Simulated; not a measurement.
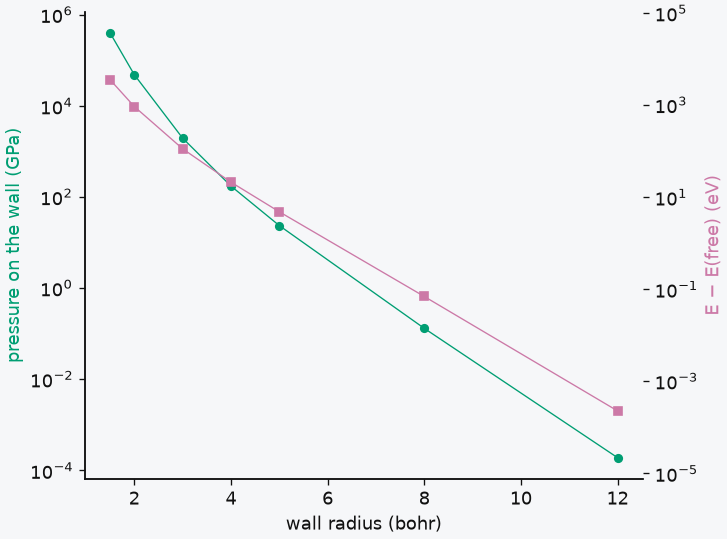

System: the neutral oganesson atom, configuration [Rn] 5f14 6d10 7s2 7p6. It is put inside a hard spherical wall of varying radius. Level of theory: scalar-relativistic Kohn-Sham, PBE, spin-polarised, spherical densities, point nucleus. Computed with the in-house radial solver. The plot shows the pressure on the wall (left axis) and the energy above the free species (right axis).

### How do pressure and energy grow as the wall closes in?

The pressure grows from 0.00019 GPa at 12 bohr through 170 GPa at 4 bohr to 400000 GPa at 1.5 bohr, and the energy above the free species from 0.000226 eV through 21.1 eV to 3524 eV. The pressure is −dE/dV with V = 4πR³/3.

Timing: 9 timed runs behind this needed 0.45 to 0.58 s of wall time each (median 0.55 s), on one thread (processor not recorded).
